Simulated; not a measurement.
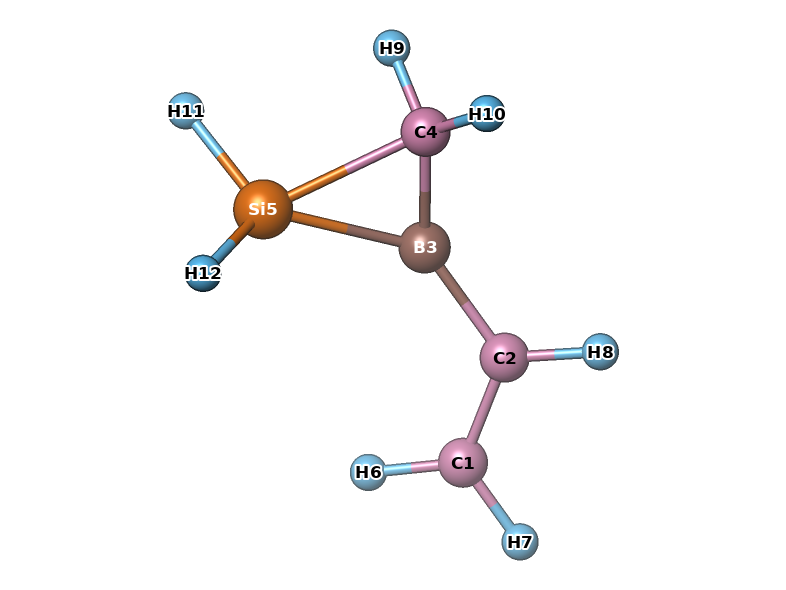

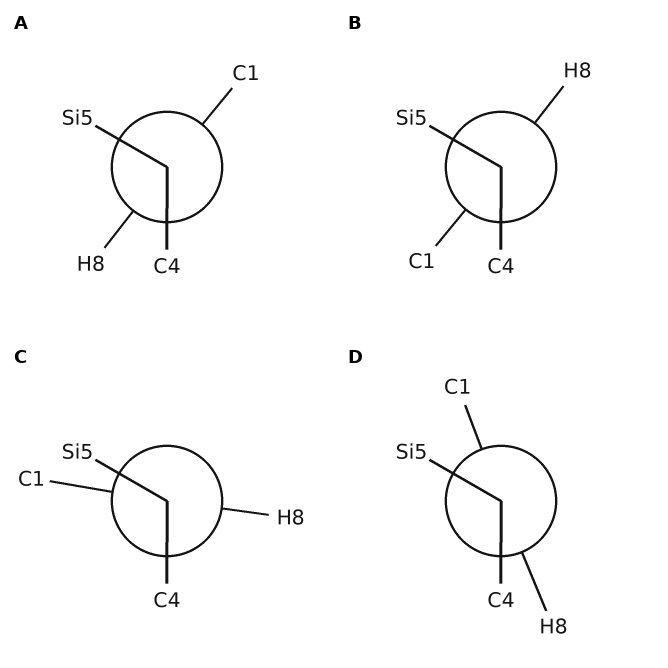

Distant atoms are faded towards the background colour. Bonds that would overlap in a projection are set slightly apart. Computed geometry: PBE-D4/def2-SVP optimisation. No frequency run is at hand to confirm it as a minimum.

> Which Newman projection shows the view along B3–C2, with B3 in front?

D. The torsion angle Si5–B3–C2–C1 is 40°, synclinal (gauche).

Timing: the calculation behind this (12 atoms in its input) took 24 s of wall time on 4 threads of Arm Neoverse V2. The host was shared, so the time is rough. The program was a development build.
